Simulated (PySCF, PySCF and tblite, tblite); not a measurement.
# C₅H₁₀OS: a path driven as rotation about a bond, and NMR exchange

Aim: the barrier and rate of rotation about a bond in C₅H₁₀OS (`CO[C@H]1CCSC1`), and what it does to NMR lines.

Computed with tblite 0.8.0 (tight binding) and PySCF 2.14.0 (DFT, with response routines of our own); each step states its level. Atoms count from 0 throughout.

### 1 The molecule as given

17 atoms, charge 0, multiplicity 1; geometry from: force field or distance geometry start.

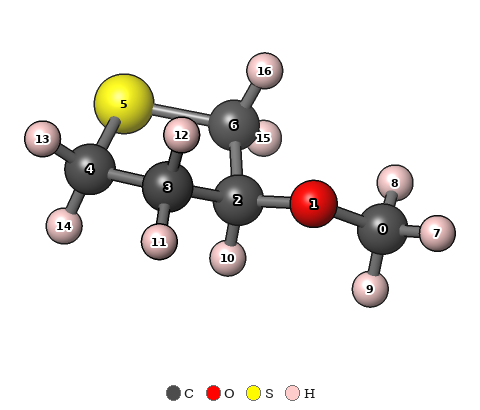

The starting geometry (carbon dark grey, oxygen red, sulfur yellow, hydrogen pink), atoms numbered.

### 2 GFN2-xTB relaxation, start minimum

The job: settings as JSON, then the geometry in Å.

```
{"job": {"xc": "GFN2-xTB", "basis": "xTB", "kind": "relax"}, "charge": 0, "multiplicity": 1}
C      2.513400     0.215300     0.100100
O      1.310900    -0.178500     0.759800
C      0.179100    -0.188100    -0.078600
C     -0.982200    -0.838600     0.661000
C     -2.229800    -0.639100    -0.159500
S     -2.084800     1.048900    -0.819100
C     -0.316400     1.227800    -0.422000
H      3.343000     0.142300     0.810100
H      2.438300     1.254800    -0.228600
H      2.702600    -0.438300    -0.747300
H      0.385100    -0.757500    -0.996300
H     -0.790000    -1.914400     0.838600
H     -1.102700    -0.397800     1.676300
H     -3.137500    -0.753600     0.420500
H     -2.264700    -1.328900    -1.005300
H      0.225400     1.649700    -1.254300
H     -0.196600     1.908100     0.434900
```

Launch:

```bash
$ OMP_NUM_THREADS=1 python ens_run.py task.json out
```

One launch serves the whole session.

What it wrote:

```text
step      E/eV     max force
  0    -628.90208    1.386
  1    -628.94194    0.306
  2    -628.95169    0.239
  3    -628.96008    0.187
  4    -628.96479    0.174
  5    -628.96693    0.113
  6    -628.96809    0.092
  7    -628.96890    0.077
  8    -628.96950    0.085
  9    -628.96982    0.062
 10    -628.96997    0.024
 11    -628.97008    0.026
 12    -628.97018    0.034
 13    -628.97029    0.040
 14    -628.97038    0.031
 15    -628.97045    0.030
 16    -628.97053    0.029
 17    -628.97059    0.019
 18    -628.97065    0.019
 19    -628.97070    0.022
 20    -628.97075    0.028
 21    -628.97081    0.022
 22    -628.97088    0.022
 23    -628.97095    0.024
 24    -628.97100    0.024
 25    -628.97105    0.022
 26    -628.97109    0.017
 27    -628.97112    0.017
 28    -628.97115    0.015
 29    -628.97118    0.012
 30    -628.97119    0.009
 31    -628.97121    0.008
 32    -628.97122    0.008
 33    -628.97123    0.008
 34    -628.97124    0.011
 35    -628.97126    0.011
 36    -628.97127    0.008
 37    -628.97128    0.007
 38    -628.97129    0.007
 39    -628.97130    0.007
 40    -628.97131    0.006
 41    -628.97132    0.006
 42    -628.97133    0.006
 43    -628.97133    0.006
 44    -628.97134    0.005
 45    -628.97134    0.006
 46    -628.97135    0.004
 47    -628.97135    0.003
 48    -628.97135    0.004
 49    -628.97135    0.007
 50    -628.97136    0.006
 51    -628.97136    0.003
 52    -628.97136    0.003
 53    -628.97137    0.004
 54    -628.97137    0.004
 55    -628.97137    0.004
 56    -628.97137    0.005
 57    -628.97138    0.005
 58    -628.97138    0.009
 59    -628.97139    0.009
 60    -628.97139    0.007
 61    -628.97140    0.005
 62    -628.97140    0.005
 63    -628.97140    0.006
 64    -628.97141    0.007
 65    -628.97141    0.004
 66    -628.97141    0.002
```

Gain 0.069 eV; displacement 0.04 Å root mean square.

### 3 Relaxed scan, rotation

The job: settings as JSON, then the geometry in Å.

```
{"job": {"xc": "GFN2-xTB", "basis": "xTB", "coordinate": [["t", [3, 2, 1, 0], 0.3333333333333333], ["t", [6, 2, 1, 0], 0.3333333333333333], ["t", [10, 2, 1, 0], 0.3333333333333333]], "kind": "drive"}, "charge": 0, "multiplicity": 1}
C      2.505360     0.213032     0.105258
O      1.317697    -0.165516     0.756077
C      0.178677    -0.180668    -0.067473
C     -0.970924    -0.855447     0.682508
C     -2.215666    -0.649476    -0.156321
S     -2.086020     1.042681    -0.850303
C     -0.326030     1.222906    -0.422777
H      3.305718     0.070812     0.828619
H      2.482825     1.262616    -0.207217
H      2.691584    -0.415336    -0.774251
H      0.392679    -0.734705    -0.997787
H     -0.766176    -1.913465     0.841946
H     -1.069994    -0.370402     1.654637
H     -3.135352    -0.712798     0.420424
H     -2.261984    -1.347626    -0.992651
H      0.189023     1.664383    -1.273714
H     -0.238415     1.881040     0.443114
```

What it wrote:

```text
point  coordinate     E/eV
  0     33.500     -628.95554
  1     18.500     -628.93283
  2      3.400     -628.91195
  3    -11.800     -628.91796
  4    -26.800     -628.93325
  5    -41.800     -628.95087
  6    -56.500     -628.94299
  7    -71.300     -628.91258
```

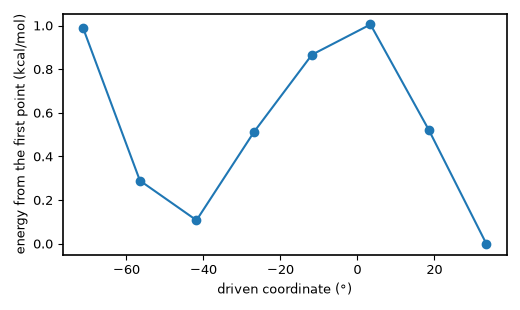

Energy along the scan.

### 4 Nudged elastic band, leg 1

The job, as its differences from that of step 3:

```diff
@@ -1,2 +1,2 @@
-{"job": {"xc": "GFN2-xTB", "basis": "xTB", "coordinate": [["t", [3, 2, 1, 0], 0.3333333333333333], ["t", [6, 2, 1, 0], 0.3333333333333333], ["t", [10, 2, 1, 0], 0.3333333333333333]], "kind": "drive"}, "charge": 0, "multiplicity": 1}
+{"job": {"xc": "GFN2-xTB", "basis": "xTB", "kind": "neb"}, "charge": 0, "multiplicity": 1}
 C      2.505360     0.213032     0.105258
```

What it wrote:

```text
image   E - E0 / eV
  0       0.0000
  1       0.0201
  2       0.0412
  3       0.0657
  4       0.0501
  5       0.0349
  6       0.0194
```

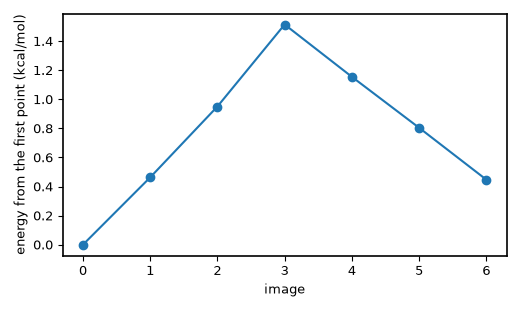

Energy along the band.

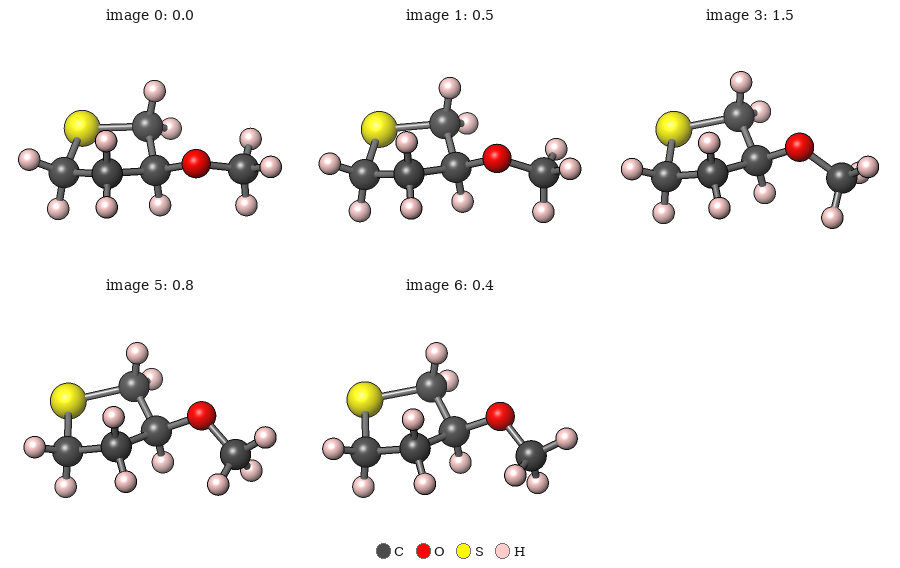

Images along the band, with energies in kcal/mol.

### 5 Saddle search, leg 1

The job: settings as JSON, then the geometry in Å.

```
{"job": {"xc": "GFN2-xTB", "basis": "xTB", "kind": "saddle"}, "charge": 0, "multiplicity": 1}
C      2.537202    -0.067762     0.135053
O      1.315066     0.366599     0.676217
C      0.169118     0.139955    -0.118099
C     -0.822540    -0.783110     0.603633
C     -2.117170    -0.741337    -0.181767
S     -2.284738     0.974944    -0.814618
C     -0.590513     1.447371    -0.350502
H      3.263320     0.003600     0.943264
H      2.863400     0.567194    -0.697535
H      2.481839    -1.106607    -0.208652
H      0.445583    -0.306488    -1.082895
H     -0.429974    -1.797872     0.669154
H     -0.964161    -0.398509     1.615057
H     -2.990387    -0.977400     0.422780
H     -2.087527    -1.403038    -1.047308
H     -0.168917     2.064426    -1.141584
H     -0.619604     2.018034     0.577800
```

What it wrote:

```text
step      E/eV     max force
  0    -628.90573   0.0535
  1    -628.91160   0.1205
  2    -628.90847   0.0422
  3    -628.91197   0.0557
  4    -628.91324   0.1131
  5    -628.91272   0.0246
  6    -628.91371   0.0225
  7    -628.91451   0.0493
  8    -628.91418   0.0099
  9    -628.91457   0.0156
 10    -628.91472   0.0195
 11    -628.91473   0.0000
lowest wavenumbers (cm-1): -79.0 80.2 148.5 171.9 322.6 334.6
```

Point group C1; 1 imaginary mode, 79i cm⁻¹, carried by C0, O1, H8, H9. Steps downhill from it reached both ends.

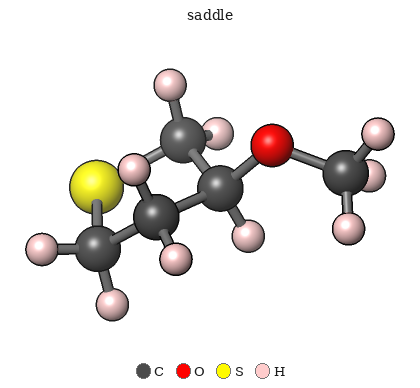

The saddle point.

### 6 Shieldings, start: revPBE/pcSseg-1

The job: settings as JSON, then the geometry in Å.

```
{"job": {"kind": "nmr", "xc": "revPBE", "basis": "pcSseg-1", "pop": false}, "charge": 0, "multiplicity": 1}
C      2.505360     0.213032     0.105258
O      1.317697    -0.165516     0.756077
C      0.178677    -0.180668    -0.067473
C     -0.970924    -0.855447     0.682508
C     -2.215666    -0.649476    -0.156321
S     -2.086020     1.042681    -0.850303
C     -0.326030     1.222906    -0.422777
H      3.305718     0.070812     0.828619
H      2.482825     1.262616    -0.207217
H      2.691584    -0.415336    -0.774251
H      0.392679    -0.734705    -0.997787
H     -0.766176    -1.913465     0.841946
H     -1.069994    -0.370402     1.654637
H     -3.135352    -0.712798     0.420424
H     -2.261984    -1.347626    -0.992651
H      0.189023     1.664383    -1.273714
H     -0.238415     1.881040     0.443114
```

What it wrote:

```text
coarse grid: 14344 points
cycle   1  E = -669.5763534952  dE =  6.455e-01  |g| = 6.590e-01  |ddm| = 3.713e+00
cycle   2  E = -669.3594073208  dE =  2.169e-01  |g| = 1.223e+00  |ddm| = 2.291e+00
cycle   3  E = -669.6654774855  dE = -3.061e-01  |g| = 1.744e-01  |ddm| = 1.794e+00
cycle   4  E = -669.6715669493  dE = -6.089e-03  |g| = 5.780e-02  |ddm| = 2.315e-01
cycle   5  E = -669.6722147423  dE = -6.478e-04  |g| = 1.918e-02  |ddm| = 6.357e-02
cycle   6  E = -669.6722972520  dE = -8.251e-05  |g| = 7.381e-03  |ddm| = 3.485e-02
cycle   7  E = -669.6723100988  dE = -1.285e-05  |g| = 1.455e-03  |ddm| = 8.897e-03
cycle   8  E = -669.6723105729  dE = -4.741e-07  |g| = 3.958e-04  |ddm| = 1.536e-03
final grid: 132720 points
cycle   9  E = -669.7439152280  dE = -2.893e-05  |g| = 2.145e-02  |ddm| = 4.815e-02
cycle  10  E = -669.7436608623  dE =  2.544e-04  |g| = 4.163e-02  |ddm| = 4.782e-02
cycle  11  E = -669.7440064220  dE = -3.456e-04  |g| = 3.028e-03  |ddm| = 3.519e-02
cycle  12  E = -669.7440084695  dE = -2.047e-06  |g| = 6.008e-04  |ddm| = 3.797e-03
cycle  13  E = -669.7440085585  dE = -8.909e-08  |g| = 1.972e-04  |ddm| = 1.201e-03
cycle  14  E = -669.7440085667  dE = -8.158e-09  |g| = 7.274e-05  |ddm| = 2.773e-04
cycle  15  E = -669.7440085679  dE = -1.228e-09  |g| = 7.547e-06  |ddm| = 6.014e-05
cycle  16  E = -669.7440085679  dE = -1.182e-11  |g| = 2.759e-06  |ddm| = 1.165e-05
converged SCF energy = -669.7440085679

GIAO shielding tensors (ppm)
atom      isotropic    diamagn.    paramagn.     s11        s22        s33       span
  0 C      120.855     244.000    -123.144     86.950     96.454    179.163     92.213
  1 O      273.830     395.746    -121.916    224.106    270.423    326.962    102.856
  2 C       91.294     245.227    -153.934     52.543     77.687    143.652     91.109
  3 C      142.064     246.992    -104.927    113.109    151.578    161.505     48.396
  4 C      150.233     249.983     -99.750    122.781    157.309    170.608     47.827
  5 S      512.652    1055.041    -542.389    250.240    494.022    793.695    543.455
  6 C      144.772     250.597    -105.825    118.365    152.562    163.388     45.023
  7 H       27.836      28.248      -0.412     23.944     25.267     34.296     10.351
  8 H       28.139      29.679      -1.541     23.991     26.152     34.272     10.281
  9 H       28.416      29.359      -0.942     24.811     25.951     34.487      9.676
 10 H       27.899      32.631      -4.732     25.738     28.002     29.958      4.220
 11 H       29.613      30.534      -0.921     25.287     27.784     35.768     10.481
 12 H       29.858      31.122      -1.264     26.076     28.886     34.612      8.536
 13 H       29.072      28.631       0.441     24.142     26.592     36.483     12.341
 14 H       28.712      30.038      -1.326     23.338     26.652     36.147     12.809
 15 H       28.641      31.001      -2.360     23.283     28.169     34.470     11.187
 16 H       29.070      31.240      -2.171     23.527     28.570     35.112     11.586
```

It took 47 s on 1 thread of Intel Xeon Platinum 8259CL at 2.50GHz, shared host; peak memory 0.63 GiB.

This run: HOMO -4.94 eV, LUMO 0.04 eV; dipole 1.76 D.

### 7 Shieldings, saddle of leg 1: revPBE/pcSseg-1

The job: settings as JSON, then the geometry in Å.

```
{"job": {"kind": "nmr", "xc": "revPBE", "basis": "pcSseg-1", "pop": false}, "charge": 0, "multiplicity": 1}
C      2.532012    -0.066889     0.127747
O      1.317303     0.347418     0.699197
C      0.168944     0.128860    -0.093779
C     -0.836791    -0.795792     0.604294
C     -2.113464    -0.734502    -0.208917
S     -2.278508     1.003956    -0.775311
C     -0.574690     1.446965    -0.318479
H      3.304584     0.172694     0.855896
H      2.740427     0.464955    -0.807920
H      2.540393    -1.146069    -0.065482
H      0.447063    -0.303675    -1.064522
H     -0.456970    -1.815501     0.671252
H     -0.999154    -0.416690     1.614435
H     -3.000393    -0.991179     0.365462
H     -2.060483    -1.365902    -1.096361
H     -0.141059     2.048408    -1.114573
H     -0.589214     2.022942     0.607060
```

What it wrote:

```text
coarse grid: 14344 points
cycle   1  E = -669.5748089671  dE =  6.391e-01  |g| = 6.630e-01  |ddm| = 3.710e+00
cycle   2  E = -669.3613370418  dE =  2.135e-01  |g| = 1.219e+00  |ddm| = 2.218e+00
cycle   3  E = -669.6651868001  dE = -3.038e-01  |g| = 1.719e-01  |ddm| = 1.716e+00
cycle   4  E = -669.6711274765  dE = -5.941e-03  |g| = 5.806e-02  |ddm| = 2.312e-01
cycle   5  E = -669.6717865055  dE = -6.590e-04  |g| = 1.893e-02  |ddm| = 6.241e-02
cycle   6  E = -669.6718676632  dE = -8.116e-05  |g| = 7.263e-03  |ddm| = 3.349e-02
cycle   7  E = -669.6718802711  dE = -1.261e-05  |g| = 1.490e-03  |ddm| = 8.769e-03
cycle   8  E = -669.6718807728  dE = -5.017e-07  |g| = 3.967e-04  |ddm| = 1.562e-03
final grid: 132720 points
cycle   9  E = -669.7423457826  dE = -2.577e-05  |g| = 2.139e-02  |ddm| = 4.560e-02
cycle  10  E = -669.7420928523  dE =  2.529e-04  |g| = 4.119e-02  |ddm| = 4.764e-02
cycle  11  E = -669.7424382252  dE = -3.454e-04  |g| = 3.039e-03  |ddm| = 3.470e-02
cycle  12  E = -669.7424402920  dE = -2.067e-06  |g| = 5.716e-04  |ddm| = 3.700e-03
cycle  13  E = -669.7424403729  dE = -8.084e-08  |g| = 2.086e-04  |ddm| = 1.174e-03
cycle  14  E = -669.7424403822  dE = -9.375e-09  |g| = 7.148e-05  |ddm| = 2.782e-04
cycle  15  E = -669.7424403834  dE = -1.197e-09  |g| = 7.808e-06  |ddm| = 6.365e-05
cycle  16  E = -669.7424403835  dE = -1.182e-11  |g| = 3.516e-06  |ddm| = 1.315e-05
converged SCF energy = -669.7424403835

GIAO shielding tensors (ppm)
atom      isotropic    diamagn.    paramagn.     s11        s22        s33       span
  0 C      120.094     243.432    -123.338     85.590     95.329    179.362     93.772
  1 O      296.203     395.819     -99.616    245.622    283.647    359.340    113.718
  2 C       90.043     245.203    -155.161     50.716     74.039    145.373     94.657
  3 C      145.042     247.639    -102.597    120.157    153.832    161.137     40.980
  4 C      150.192     249.670     -99.478    122.539    157.491    170.546     48.007
  5 S      524.697    1054.820    -530.123    290.015    489.349    794.725    504.710
  6 C      144.505     248.522    -104.017    114.423    152.595    166.497     52.074
  7 H       27.947      28.157      -0.210     24.119     25.268     34.454     10.336
  8 H       28.150      29.280      -1.130     23.959     25.879     34.612     10.653
  9 H       28.192      29.686      -1.494     24.046     25.891     34.639     10.593
 10 H       28.170      33.206      -5.035     25.886     28.012     30.613      4.727
 11 H       29.638      31.198      -1.560     25.550     28.055     35.309      9.759
 12 H       30.088      31.285      -1.196     26.389     28.902     34.973      8.584
 13 H       29.006      28.635       0.370     23.972     26.650     36.396     12.424
 14 H       28.811      30.208      -1.398     23.401     26.888     36.143     12.742
 15 H       28.858      30.221      -1.363     24.325     27.378     34.870     10.546
 16 H       28.961      30.666      -1.705     23.776     28.063     35.045     11.269
```

Run time: 55 s. Hardware: 1 thread of Intel Xeon Platinum 8259CL at 2.50GHz, shared host; peak memory 0.64 GiB.

This run: HOMO -4.90 eV, LUMO 0.09 eV; dipole 2.39 D.

Orbitals, density, ELF and potential are computed afterwards from the orbital file.

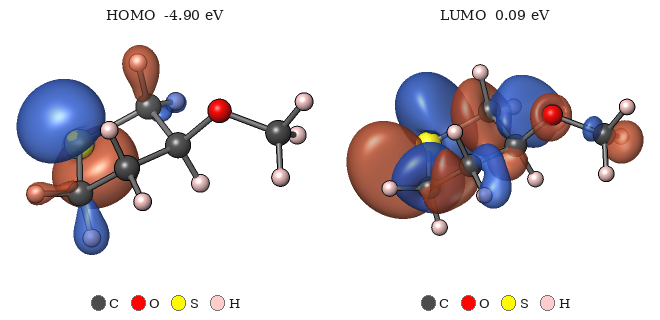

revPBE/pcSseg-1 orbitals near the gap, drawn at the value that encloses 70 % of each; the two colours are the two signs.

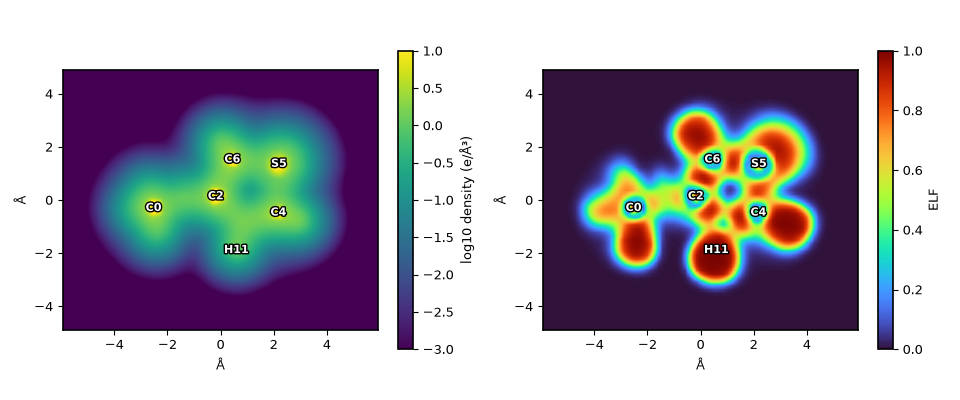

Density (left) and ELF (right) in a plane through or near 6 of the atoms.

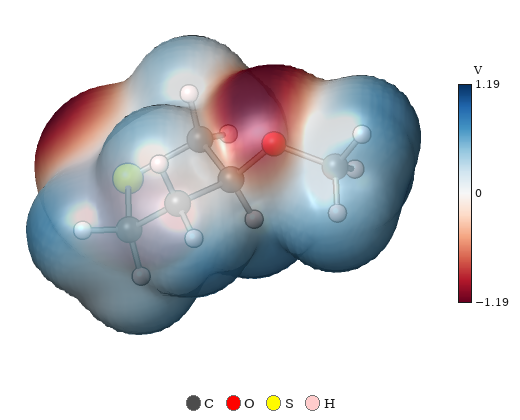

The potential that a unit positive charge feels on the 0.002 e/bohr³ surface, from -1.19 V near O1 to 0.79 V near H10.

### 8 Shieldings, end: revPBE/pcSseg-1

The job: settings as JSON, then the geometry in Å.

```
{"job": {"kind": "nmr", "xc": "revPBE", "basis": "pcSseg-1", "pop": false}, "charge": 0, "multiplicity": 1}
C      2.417940    -0.238277     0.265431
O      1.369341     0.685211     0.419819
C      0.179216     0.337820    -0.246532
C     -0.640155    -0.758835     0.450931
C     -1.993609    -0.772547    -0.230173
S     -2.413014     0.980212    -0.568937
C     -0.718017     1.571815    -0.271523
H      3.292069     0.216355     0.727265
H      2.624229    -0.429936    -0.794652
H      2.201597    -1.190295     0.762689
H      0.405422     0.018163    -1.278287
H     -0.159523    -1.734724     0.376382
H     -0.740663    -0.493452     1.505202
H     -2.779978    -1.199113     0.388057
H     -1.959170    -1.296066    -1.186175
H     -0.443870     2.274143    -1.054920
H     -0.676392     2.072536     0.695759
```

What it wrote:

```text
coarse grid: 14344 points
cycle   1  E = -669.5768110159  dE =  6.459e-01  |g| = 6.595e-01  |ddm| = 3.714e+00
cycle   2  E = -669.3637305705  dE =  2.131e-01  |g| = 1.216e+00  |ddm| = 2.242e+00
cycle   3  E = -669.6665023947  dE = -3.028e-01  |g| = 1.712e-01  |ddm| = 1.739e+00
cycle   4  E = -669.6722288694  dE = -5.726e-03  |g| = 5.972e-02  |ddm| = 2.213e-01
cycle   5  E = -669.6729280439  dE = -6.992e-04  |g| = 1.962e-02  |ddm| = 6.520e-02
cycle   6  E = -669.6730163223  dE = -8.828e-05  |g| = 7.274e-03  |ddm| = 3.452e-02
cycle   7  E = -669.6730290953  dE = -1.277e-05  |g| = 1.509e-03  |ddm| = 8.899e-03
cycle   8  E = -669.6730296095  dE = -5.141e-07  |g| = 3.910e-04  |ddm| = 1.653e-03
final grid: 132720 points
cycle   9  E = -669.7433935536  dE = -3.090e-05  |g| = 2.239e-02  |ddm| = 5.091e-02
cycle  10  E = -669.7431091905  dE =  2.844e-04  |g| = 4.355e-02  |ddm| = 5.088e-02
cycle  11  E = -669.7434945475  dE = -3.854e-04  |g| = 3.103e-03  |ddm| = 3.729e-02
cycle  12  E = -669.7434967280  dE = -2.181e-06  |g| = 5.952e-04  |ddm| = 3.911e-03
cycle  13  E = -669.7434968144  dE = -8.642e-08  |g| = 2.273e-04  |ddm| = 1.209e-03
cycle  14  E = -669.7434968258  dE = -1.141e-08  |g| = 7.659e-05  |ddm| = 2.977e-04
cycle  15  E = -669.7434968272  dE = -1.383e-09  |g| = 8.986e-06  |ddm| = 7.335e-05
cycle  16  E = -669.7434968272  dE = -1.319e-11  |g| = 3.844e-06  |ddm| = 1.465e-05
converged SCF energy = -669.7434968272

GIAO shielding tensors (ppm)
atom      isotropic    diamagn.    paramagn.     s11        s22        s33       span
  0 C      120.302     244.244    -123.942     86.675     94.910    179.321     92.646
  1 O      277.354     395.192    -117.838    238.179    267.096    326.785     88.606
  2 C       90.688     245.651    -154.963     52.102     77.253    142.707     90.606
  3 C      147.326     249.656    -102.330    127.500    152.122    162.354     34.854
  4 C      148.406     249.004    -100.598    116.819    157.098    171.300     54.481
  5 S      527.155    1054.631    -527.475    299.524    487.695    794.247    494.723
  6 C      142.256     248.053    -105.797    109.297    151.011    166.459     57.162
  7 H       27.777      28.243      -0.466     23.911     25.183     34.236     10.325
  8 H       28.403      29.471      -1.068     24.708     25.992     34.509      9.801
  9 H       28.135      30.232      -2.097     24.105     26.146     34.155     10.050
 10 H       27.985      32.677      -4.692     25.581     28.220     30.153      4.572
 11 H       29.334      31.948      -2.614     24.326     28.794     34.880     10.554
 12 H       30.379      31.701      -1.322     26.546     29.105     35.487      8.941
 13 H       28.891      28.740       0.151     23.771     26.588     36.314     12.543
 14 H       28.731      30.141      -1.410     23.203     26.878     36.113     12.911
 15 H       28.813      29.629      -0.816     24.013     27.191     35.236     11.224
 16 H       28.824      30.407      -1.583     23.669     27.901     34.902     11.233
```

Wall time 47 s (1 thread of Intel Xeon Platinum 8259CL at 2.50GHz, shared host); peak memory 0.65 GiB.

Key values: HOMO -4.91 eV, LUMO 0.08 eV; dipole 2.61 D.

[end of part 1 of 2]
